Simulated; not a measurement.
Molecular dynamics of CHBCl2O (part 1 of 3)

System: CHBCl2O, SMILES ClC1(Cl)BO1.
Method: RKS PBE-D4/def2-SVP.

It belongs to a series of runs on one base structure; here: dynamics from the start. Figures and captions count atoms from 1; the log counts them from 0 in places.

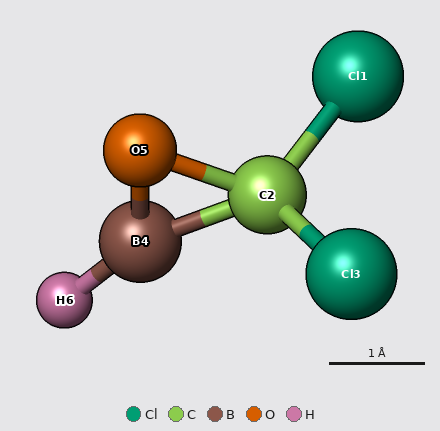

Fig. 1: The structure as given in the input (ball-and-stick view, seen at a tilt; atoms are numbered from 1 in the order of the input).

Input file
```yaml
crystal:
  periodic: [false, false, false]
  atoms:
    - { symbol: Cl, position_ang: [-0.820953, -1.743148, -0.860459] }
    - { symbol: C, position_ang: [0.098108, -0.528705, 0.029061] }
    - { symbol: Cl, position_ang: [1.323594, -1.228882, 1.086681] }
    - { symbol: B, position_ang: [-0.30778, 0.935255, 0.089134] }
    - { symbol: O, position_ang: [0.614742, 0.561581, -0.828093] }
    - { symbol: H, position_ang: [-0.865612, 1.939899, 0.437476] }
basis:
  gaussian: { orbitals: def2-SVP }
hamiltonian:
  xc: pbe
  dispersion: d4
md:
  timestep: 0.5
  n_steps: 300
  ensemble: nvt_langevin
  temperature: 1000.0
  initial_velocities: maxwell_boltzmann
  seed: 72858
  friction: 0.005
  temperature_schedule:
    - { n_steps: 75, end_temperature: 1000.0 }
    - { n_steps: 225, end_temperature: 10.0 }
scf:
  lower_state_search: "off"
```

Hardware: 1 thread of Arm Neoverse V2, 24 GiB of memory available, shared host.

Launched with:
```bash
dft run input.yaml --threads 1 --pin off --max-ram 2048MiB --backend cpu --events-out ev --progress --plain --runs-dir out
```

Output
```
Engine: dft, aarch64-unknown-linux-gnu
Functional definition: PBE
  parameter kappa = 0.804
  parameter beta = 0.06672455060314922
  exchange = pbe_x(kappa = kappa, mu = beta*pi^2/3)
  correlation = pbe_c(beta = beta)
these checks for a lower state are left out or cut short: stability, starts, cluster_reference, orbital_swaps, neighbouring_geometries, increment
903 factors; their error is unknown
mean field evaluation 1: about -28791.9049 eV, gradient 4.3e1 eV
mean field evaluation 2: about -28770.2438 eV, gradient 1.1e2 eV
mean field evaluation 4: about -28795.6863 eV, gradient 9.7e0 eV
mean field evaluation 8: about -28795.8970 eV, gradient 1.3e-1 eV
mean field evaluation 16: about -28795.8492 eV, gradient 5.7e-5 eV
mean field -28795.84915790 eV, -1058.2279380250 hartree, gradient 5.4e-7 eV, S^2 0.000000; 0 other end points of the search recorded, 0 dependent functions left out
the calculation of the forces begins
reference -28795.84918483 eV, -1058.2279390149 hartree; 27, 27 occupied and 56, 56 virtual orbitals, 903 factors
md step     0: t =     0.00 fs  T =   833.3 K (target 1000.0 K)  F+E_penalty+E_count = -28796.01268271 eV  E_kin = 0.646300 eV  (18 SCF iters)
these checks for a lower state are left out or cut short: stability, starts, cluster_reference, orbital_swaps, neighbouring_geometries, increment
903 factors; their error is unknown
mean field -28795.84250918 eV, -1058.2276936895 hartree, gradient 2.9e-6 eV, S^2 0.000000; 0 other end points of the search recorded, 0 dependent functions left out
the calculation of the forces begins
reference -28795.84253611 eV, -1058.2276946789 hartree; 27, 27 occupied and 56, 56 virtual orbitals, 903 factors
md step     1: t =     0.50 fs  T =   816.0 K (target 1000.0 K)  F+E_penalty+E_count = -28796.00614943 eV  E_kin = 0.632847 eV  (21 SCF iters, 3 dispersion substeps)
[... from here on the SCF iterations and repeated set-up lines of each step are left out, up to the last step ...]
md step     2: t =     1.00 fs  T =   783.5 K (target 1000.0 K)  F+E_penalty+E_count = -28795.98729706 eV  E_kin = 0.607668 eV  (21 SCF iters, 3 dispersion substeps)
md step     3: t =     1.50 fs  T =   805.1 K (target 1000.0 K)  F+E_penalty+E_count = -28795.95952356 eV  E_kin = 0.624440 eV  (21 SCF iters, 3 dispersion substeps)
md step     4: t =     2.00 fs  T =   738.7 K (target 1000.0 K)  F+E_penalty+E_count = -28795.92783687 eV  E_kin = 0.572921 eV  (20 SCF iters, 3 dispersion substeps)
md step     5: t =     2.50 fs  T =   738.1 K (target 1000.0 K)  F+E_penalty+E_count = -28795.89537312 eV  E_kin = 0.572436 eV  (21 SCF iters, 3 dispersion substeps)
md step     6: t =     3.00 fs  T =   697.7 K (target 1000.0 K)  F+E_penalty+E_count = -28795.86546972 eV  E_kin = 0.541084 eV  (21 SCF iters, 3 dispersion substeps)
md step     7: t =     3.50 fs  T =   689.2 K (target 1000.0 K)  F+E_penalty+E_count = -28795.84036151 eV  E_kin = 0.534535 eV  (21 SCF iters, 3 dispersion substeps)
md step     8: t =     4.00 fs  T =   634.8 K (target 1000.0 K)  F+E_penalty+E_count = -28795.82050128 eV  E_kin = 0.492289 eV  (21 SCF iters, 3 dispersion substeps)
md step     9: t =     4.50 fs  T =   608.4 K (target 1000.0 K)  F+E_penalty+E_count = -28795.80485036 eV  E_kin = 0.471834 eV  (21 SCF iters, 3 dispersion substeps)
md step    10: t =     5.00 fs  T =   560.3 K (target 1000.0 K)  F+E_penalty+E_count = -28795.79244095 eV  E_kin = 0.434541 eV  (21 SCF iters, 3 dispersion substeps)
md step    11: t =     5.50 fs  T =   580.0 K (target 1000.0 K)  F+E_penalty+E_count = -28795.78336096 eV  E_kin = 0.449810 eV  (21 SCF iters, 3 dispersion substeps)
md step    12: t =     6.00 fs  T =   561.3 K (target 1000.0 K)  F+E_penalty+E_count = -28795.77511144 eV  E_kin = 0.435303 eV  (21 SCF iters, 3 dispersion substeps)
md step    13: t =     6.50 fs  T =   548.1 K (target 1000.0 K)  F+E_penalty+E_count = -28795.76379208 eV  E_kin = 0.425065 eV  (21 SCF iters, 3 dispersion substeps)
md step    14: t =     7.00 fs  T =   521.5 K (target 1000.0 K)  F+E_penalty+E_count = -28795.74754272 eV  E_kin = 0.404416 eV  (21 SCF iters, 3 dispersion substeps)
md step    15: t =     7.50 fs  T =   448.7 K (target 1000.0 K)  F+E_penalty+E_count = -28795.72664032 eV  E_kin = 0.347996 eV  (21 SCF iters, 3 dispersion substeps)
md step    16: t =     8.00 fs  T =   463.5 K (target 1000.0 K)  F+E_penalty+E_count = -28795.70514424 eV  E_kin = 0.359472 eV  (21 SCF iters, 3 dispersion substeps)
md step    17: t =     8.50 fs  T =   403.9 K (target 1000.0 K)  F+E_penalty+E_count = -28795.68647349 eV  E_kin = 0.313228 eV  (21 SCF iters, 3 dispersion substeps)
md step    18: t =     9.00 fs  T =   403.8 K (target 1000.0 K)  F+E_penalty+E_count = -28795.67404961 eV  E_kin = 0.313190 eV  (21 SCF iters, 3 dispersion substeps)
md step    19: t =     9.50 fs  T =   432.9 K (target 1000.0 K)  F+E_penalty+E_count = -28795.67052203 eV  E_kin = 0.335731 eV  (21 SCF iters, 3 dispersion substeps)
md step    20: t =    10.00 fs  T =   464.3 K (target 1000.0 K)  F+E_penalty+E_count = -28795.67498599 eV  E_kin = 0.360069 eV  (22 SCF iters, 3 dispersion substeps)
md step    21: t =    10.50 fs  T =   444.5 K (target 1000.0 K)  F+E_penalty+E_count = -28795.68290053 eV  E_kin = 0.344730 eV  (22 SCF iters, 3 dispersion substeps)
md step    22: t =    11.00 fs  T =   474.0 K (target 1000.0 K)  F+E_penalty+E_count = -28795.69294713 eV  E_kin = 0.367600 eV  (22 SCF iters, 3 dispersion substeps)
md step    23: t =    11.50 fs  T =   478.6 K (target 1000.0 K)  F+E_penalty+E_count = -28795.70155507 eV  E_kin = 0.371187 eV  (22 SCF iters, 3 dispersion substeps)
md step    24: t =    12.00 fs  T =   470.1 K (target 1000.0 K)  F+E_penalty+E_count = -28795.70554465 eV  E_kin = 0.364570 eV  (22 SCF iters, 3 dispersion substeps)
md step    25: t =    12.50 fs  T =   488.6 K (target 1000.0 K)  F+E_penalty+E_count = -28795.70543177 eV  E_kin = 0.378930 eV  (22 SCF iters, 3 dispersion substeps)
md step    26: t =    13.00 fs  T =   491.0 K (target 1000.0 K)  F+E_penalty+E_count = -28795.70175751 eV  E_kin = 0.380767 eV  (22 SCF iters, 3 dispersion substeps)
md step    27: t =    13.50 fs  T =   482.6 K (target 1000.0 K)  F+E_penalty+E_count = -28795.69625135 eV  E_kin = 0.374308 eV  (22 SCF iters, 3 dispersion substeps)
md step    28: t =    14.00 fs  T =   487.7 K (target 1000.0 K)  F+E_penalty+E_count = -28795.69253038 eV  E_kin = 0.378222 eV  (22 SCF iters, 3 dispersion substeps)
md step    29: t =    14.50 fs  T =   493.3 K (target 1000.0 K)  F+E_penalty+E_count = -28795.69330510 eV  E_kin = 0.382602 eV  (22 SCF iters, 3 dispersion substeps)
md step    30: t =    15.00 fs  T =   490.8 K (target 1000.0 K)  F+E_penalty+E_count = -28795.69819342 eV  E_kin = 0.380610 eV  (22 SCF iters, 3 dispersion substeps)
md step    31: t =    15.50 fs  T =   526.0 K (target 1000.0 K)  F+E_penalty+E_count = -28795.70428983 eV  E_kin = 0.407975 eV  (22 SCF iters, 3 dispersion substeps)
md step    32: t =    16.00 fs  T =   552.4 K (target 1000.0 K)  F+E_penalty+E_count = -28795.71088273 eV  E_kin = 0.428436 eV  (22 SCF iters, 3 dispersion substeps)
md step    33: t =    16.50 fs  T =   594.0 K (target 1000.0 K)  F+E_penalty+E_count = -28795.71951381 eV  E_kin = 0.460658 eV  (22 SCF iters, 3 dispersion substeps)
md step    34: t =    17.00 fs  T =   603.0 K (target 1000.0 K)  F+E_penalty+E_count = -28795.72819279 eV  E_kin = 0.467682 eV  (22 SCF iters, 3 dispersion substeps)
md step    35: t =    17.50 fs  T =   564.4 K (target 1000.0 K)  F+E_penalty+E_count = -28795.73513403 eV  E_kin = 0.437731 eV  (22 SCF iters, 3 dispersion substeps)
md step    36: t =    18.00 fs  T =   573.5 K (target 1000.0 K)  F+E_penalty+E_count = -28795.73947975 eV  E_kin = 0.444821 eV  (22 SCF iters, 3 dispersion substeps)
md step    37: t =    18.50 fs  T =   554.5 K (target 1000.0 K)  F+E_penalty+E_count = -28795.74006727 eV  E_kin = 0.430023 eV  (22 SCF iters, 3 dispersion substeps)
md step    38: t =    19.00 fs  T =   581.1 K (target 1000.0 K)  F+E_penalty+E_count = -28795.73677729 eV  E_kin = 0.450675 eV  (22 SCF iters, 3 dispersion substeps)
md step    39: t =    19.50 fs  T =   553.0 K (target 1000.0 K)  F+E_penalty+E_count = -28795.73043409 eV  E_kin = 0.428915 eV  (22 SCF iters, 3 dispersion substeps)
md step    40: t =    20.00 fs  T =   566.3 K (target 1000.0 K)  F+E_penalty+E_count = -28795.72308163 eV  E_kin = 0.439194 eV  (22 SCF iters, 3 dispersion substeps)
md step    41: t =    20.50 fs  T =   586.1 K (target 1000.0 K)  F+E_penalty+E_count = -28795.71764454 eV  E_kin = 0.454593 eV  (21 SCF iters, 3 dispersion substeps)
md step    42: t =    21.00 fs  T =   593.3 K (target 1000.0 K)  F+E_penalty+E_count = -28795.71425156 eV  E_kin = 0.460152 eV  (21 SCF iters, 3 dispersion substeps)
md step    43: t =    21.50 fs  T =   681.0 K (target 1000.0 K)  F+E_penalty+E_count = -28795.71152442 eV  E_kin = 0.528141 eV  (21 SCF iters, 3 dispersion substeps)
md step    44: t =    22.00 fs  T =   672.7 K (target 1000.0 K)  F+E_penalty+E_count = -28795.70894314 eV  E_kin = 0.521694 eV  (21 SCF iters, 3 dispersion substeps)
md step    45: t =    22.50 fs  T =   694.9 K (target 1000.0 K)  F+E_penalty+E_count = -28795.70514318 eV  E_kin = 0.538904 eV  (21 SCF iters, 3 dispersion substeps)
md step    46: t =    23.00 fs  T =   670.6 K (target 1000.0 K)  F+E_penalty+E_count = -28795.69763999 eV  E_kin = 0.520080 eV  (21 SCF iters, 3 dispersion substeps)
md step    47: t =    23.50 fs  T =   682.6 K (target 1000.0 K)  F+E_penalty+E_count = -28795.68690677 eV  E_kin = 0.529394 eV  (21 SCF iters, 3 dispersion substeps)
md step    48: t =    24.00 fs  T =   732.4 K (target 1000.0 K)  F+E_penalty+E_count = -28795.67372806 eV  E_kin = 0.568011 eV  (21 SCF iters, 3 dispersion substeps)
md step    49: t =    24.50 fs  T =   745.0 K (target 1000.0 K)  F+E_penalty+E_count = -28795.65750187 eV  E_kin = 0.577754 eV  (21 SCF iters, 3 dispersion substeps)
md step    50: t =    25.00 fs  T =   677.8 K (target 1000.0 K)  F+E_penalty+E_count = -28795.64130596 eV  E_kin = 0.525705 eV  (21 SCF iters, 3 dispersion substeps)
md step    51: t =    25.50 fs  T =   685.6 K (target 1000.0 K)  F+E_penalty+E_count = -28795.62869672 eV  E_kin = 0.531694 eV  (20 SCF iters, 3 dispersion substeps)
md step    52: t =    26.00 fs  T =   663.9 K (target 1000.0 K)  F+E_penalty+E_count = -28795.61987936 eV  E_kin = 0.514919 eV  (21 SCF iters, 3 dispersion substeps)
md step    53: t =    26.50 fs  T =   609.7 K (target 1000.0 K)  F+E_penalty+E_count = -28795.61530078 eV  E_kin = 0.472844 eV  (21 SCF iters, 3 dispersion substeps)
md step    54: t =    27.00 fs  T =   578.1 K (target 1000.0 K)  F+E_penalty+E_count = -28795.61584190 eV  E_kin = 0.448377 eV  (21 SCF iters, 3 dispersion substeps)
md step    55: t =    27.50 fs  T =   597.8 K (target 1000.0 K)  F+E_penalty+E_count = -28795.62082584 eV  E_kin = 0.463637 eV  (21 SCF iters, 3 dispersion substeps)
md step    56: t =    28.00 fs  T =   619.0 K (target 1000.0 K)  F+E_penalty+E_count = -28795.62818184 eV  E_kin = 0.480068 eV  (21 SCF iters, 3 dispersion substeps)
md step    57: t =    28.50 fs  T =   650.9 K (target 1000.0 K)  F+E_penalty+E_count = -28795.63506779 eV  E_kin = 0.504829 eV  (21 SCF iters, 3 dispersion substeps)
md step    58: t =    29.00 fs  T =   642.9 K (target 1000.0 K)  F+E_penalty+E_count = -28795.63981858 eV  E_kin = 0.498623 eV  (21 SCF iters, 3 dispersion substeps)
md step    59: t =    29.50 fs  T =   657.1 K (target 1000.0 K)  F+E_penalty+E_count = -28795.63952141 eV  E_kin = 0.509584 eV  (21 SCF iters, 3 dispersion substeps)
md step    60: t =    30.00 fs  T =   630.6 K (target 1000.0 K)  F+E_penalty+E_count = -28795.63197191 eV  E_kin = 0.489102 eV  (21 SCF iters, 3 dispersion substeps)
md step    61: t =    30.50 fs  T =   618.5 K (target 1000.0 K)  F+E_penalty+E_count = -28795.61838796 eV  E_kin = 0.479649 eV  (21 SCF iters, 3 dispersion substeps)
md step    62: t =    31.00 fs  T =   558.8 K (target 1000.0 K)  F+E_penalty+E_count = -28795.60272061 eV  E_kin = 0.433383 eV  (21 SCF iters, 3 dispersion substeps)
md step    63: t =    31.50 fs  T =   562.9 K (target 1000.0 K)  F+E_penalty+E_count = -28795.58812819 eV  E_kin = 0.436600 eV  (21 SCF iters, 3 dispersion substeps)
md step    64: t =    32.00 fs  T =   562.1 K (target 1000.0 K)  F+E_penalty+E_count = -28795.57511419 eV  E_kin = 0.435905 eV  (21 SCF iters, 3 dispersion substeps)
md step    65: t =    32.50 fs  T =   543.4 K (target 1000.0 K)  F+E_penalty+E_count = -28795.56422463 eV  E_kin = 0.421421 eV  (21 SCF iters, 3 dispersion substeps)
md step    66: t =    33.00 fs  T =   480.1 K (target 1000.0 K)  F+E_penalty+E_count = -28795.55771122 eV  E_kin = 0.372311 eV  (21 SCF iters, 3 dispersion substeps)
md step    67: t =    33.50 fs  T =   501.9 K (target 1000.0 K)  F+E_penalty+E_count = -28795.55724938 eV  E_kin = 0.389227 eV  (21 SCF iters, 3 dispersion substeps)
md step    68: t =    34.00 fs  T =   496.8 K (target 1000.0 K)  F+E_penalty+E_count = -28795.56225148 eV  E_kin = 0.385266 eV  (21 SCF iters, 3 dispersion substeps)
md step    69: t =    34.50 fs  T =   531.7 K (target 1000.0 K)  F+E_penalty+E_count = -28795.57109568 eV  E_kin = 0.412366 eV  (21 SCF iters, 3 dispersion substeps)
md step    70: t =    35.00 fs  T =   459.2 K (target 1000.0 K)  F+E_penalty+E_count = -28795.57807950 eV  E_kin = 0.356170 eV  (21 SCF iters, 3 dispersion substeps)
md step    71: t =    35.50 fs  T =   438.6 K (target 1000.0 K)  F+E_penalty+E_count = -28795.58047305 eV  E_kin = 0.340138 eV  (21 SCF iters, 3 dispersion substeps)
md step    72: t =    36.00 fs  T =   428.4 K (target 1000.0 K)  F+E_penalty+E_count = -28795.57880983 eV  E_kin = 0.332251 eV  (21 SCF iters, 3 dispersion substeps)
md step    73: t =    36.50 fs  T =   438.9 K (target 1000.0 K)  F+E_penalty+E_count = -28795.57391158 eV  E_kin = 0.340381 eV  (21 SCF iters, 3 dispersion substeps)
md step    74: t =    37.00 fs  T =   405.3 K (target 1000.0 K)  F+E_penalty+E_count = -28795.56747766 eV  E_kin = 0.314373 eV  (21 SCF iters, 3 dispersion substeps)
md step    75: t =    37.50 fs  T =   404.5 K (target 1000.0 K)  F+E_penalty+E_count = -28795.56165928 eV  E_kin = 0.313716 eV  (22 SCF iters, 3 dispersion substeps)
md step    76: t =    38.00 fs  T =   387.9 K (target 997.8 K)  F+E_penalty+E_count = -28795.55985985 eV  E_kin = 0.300817 eV  (22 SCF iters, 3 dispersion substeps)
md step    77: t =    38.50 fs  T =   408.1 K (target 993.4 K)  F+E_penalty+E_count = -28795.56303859 eV  E_kin = 0.316501 eV  (22 SCF iters, 3 dispersion substeps)
md step    78: t =    39.00 fs  T =   434.9 K (target 989.0 K)  F+E_penalty+E_count = -28795.57065105 eV  E_kin = 0.337257 eV  (22 SCF iters, 3 dispersion substeps)
md step    79: t =    39.50 fs  T =   435.1 K (target 984.6 K)  F+E_penalty+E_count = -28795.58192941 eV  E_kin = 0.337481 eV  (22 SCF iters, 3 dispersion substeps)
md step    80: t =    40.00 fs  T =   464.0 K (target 980.2 K)  F+E_penalty+E_count = -28795.59562159 eV  E_kin = 0.359871 eV  (21 SCF iters, 3 dispersion substeps)
md step    81: t =    40.50 fs  T =   525.2 K (target 975.8 K)  F+E_penalty+E_count = -28795.61217668 eV  E_kin = 0.407358 eV  (21 SCF iters, 3 dispersion substeps)
md step    82: t =    41.00 fs  T =   568.6 K (target 971.4 K)  F+E_penalty+E_count = -28795.62796118 eV  E_kin = 0.440956 eV  (21 SCF iters, 3 dispersion substeps)
md step    83: t =    41.50 fs  T =   591.4 K (target 967.0 K)  F+E_penalty+E_count = -28795.63846808 eV  E_kin = 0.458688 eV  (21 SCF iters, 3 dispersion substeps)
md step    84: t =    42.00 fs  T =   630.0 K (target 962.6 K)  F+E_penalty+E_count = -28795.64299702 eV  E_kin = 0.488611 eV  (21 SCF iters, 3 dispersion substeps)
md step    85: t =    42.50 fs  T =   664.2 K (target 958.2 K)  F+E_penalty+E_count = -28795.63974918 eV  E_kin = 0.515145 eV  (21 SCF iters, 3 dispersion substeps)
md step    86: t =    43.00 fs  T =   690.2 K (target 953.8 K)  F+E_penalty+E_count = -28795.62948394 eV  E_kin = 0.535308 eV  (21 SCF iters, 3 dispersion substeps)
md step    87: t =    43.50 fs  T =   680.4 K (target 949.4 K)  F+E_penalty+E_count = -28795.61437204 eV  E_kin = 0.527726 eV  (21 SCF iters, 3 dispersion substeps)
md step    88: t =    44.00 fs  T =   696.6 K (target 945.0 K)  F+E_penalty+E_count = -28795.59680621 eV  E_kin = 0.540233 eV  (21 SCF iters, 3 dispersion substeps)
md step    89: t =    44.50 fs  T =   698.1 K (target 940.6 K)  F+E_penalty+E_count = -28795.57965695 eV  E_kin = 0.541452 eV  (21 SCF iters, 3 dispersion substeps)
md step    90: t =    45.00 fs  T =   672.6 K (target 936.2 K)  F+E_penalty+E_count = -28795.56631197 eV  E_kin = 0.521637 eV  (21 SCF iters, 3 dispersion substeps)
md step    91: t =    45.50 fs  T =   658.2 K (target 931.8 K)  F+E_penalty+E_count = -28795.55868735 eV  E_kin = 0.510457 eV  (21 SCF iters, 3 dispersion substeps)
md step    92: t =    46.00 fs  T =   674.6 K (target 927.4 K)  F+E_penalty+E_count = -28795.55813159 eV  E_kin = 0.523218 eV  (21 SCF iters, 3 dispersion substeps)
md step    93: t =    46.50 fs  T =   687.0 K (target 923.0 K)  F+E_penalty+E_count = -28795.56408319 eV  E_kin = 0.532789 eV  (21 SCF iters, 3 dispersion substeps)
md step    94: t =    47.00 fs  T =   688.8 K (target 918.6 K)  F+E_penalty+E_count = -28795.57418446 eV  E_kin = 0.534210 eV  (21 SCF iters, 3 dispersion substeps)
md step    95: t =    47.50 fs  T =   684.8 K (target 914.2 K)  F+E_penalty+E_count = -28795.58414160 eV  E_kin = 0.531133 eV  (21 SCF iters, 3 dispersion substeps)
md step    96: t =    48.00 fs  T =   697.6 K (target 909.8 K)  F+E_penalty+E_count = -28795.59126601 eV  E_kin = 0.541065 eV  (21 SCF iters, 3 dispersion substeps)
md step    97: t =    48.50 fs  T =   686.7 K (target 905.4 K)  F+E_penalty+E_count = -28795.59372512 eV  E_kin = 0.532569 eV  (21 SCF iters, 3 dispersion substeps)
md step    98: t =    49.00 fs  T =   674.5 K (target 901.0 K)  F+E_penalty+E_count = -28795.59286958 eV  E_kin = 0.523081 eV  (21 SCF iters, 3 dispersion substeps)
md step    99: t =    49.50 fs  T =   707.5 K (target 896.6 K)  F+E_penalty+E_count = -28795.59254065 eV  E_kin = 0.548711 eV  (21 SCF iters, 3 dispersion substeps)
md step   100: t =    50.00 fs  T =   720.7 K (target 892.2 K)  F+E_penalty+E_count = -28795.59364836 eV  E_kin = 0.558914 eV  (21 SCF iters, 3 dispersion substeps)
md step   101: t =    50.50 fs  T =   694.0 K (target 887.8 K)  F+E_penalty+E_count = -28795.59717199 eV  E_kin = 0.538233 eV  (21 SCF iters, 3 dispersion substeps)
md step   102: t =    51.00 fs  T =   707.9 K (target 883.4 K)  F+E_penalty+E_count = -28795.60479764 eV  E_kin = 0.549016 eV  (21 SCF iters, 3 dispersion substeps)
md step   103: t =    51.50 fs  T =   686.0 K (target 879.0 K)  F+E_penalty+E_count = -28795.61848769 eV  E_kin = 0.532048 eV  (21 SCF iters, 3 dispersion substeps)
md step   104: t =    52.00 fs  T =   738.6 K (target 874.6 K)  F+E_penalty+E_count = -28795.63890946 eV  E_kin = 0.572828 eV  (21 SCF iters, 3 dispersion substeps)
md step   105: t =    52.50 fs  T =   765.1 K (target 870.2 K)  F+E_penalty+E_count = -28795.66396895 eV  E_kin = 0.593381 eV  (21 SCF iters, 3 dispersion substeps)
```

Timing: the PBE-D4/def2-SVP dynamics run behind this (6 atoms in its input) took 6.3 min of wall time on one thread of Arm Neoverse V2. The machine was shared, and the program was a development build.
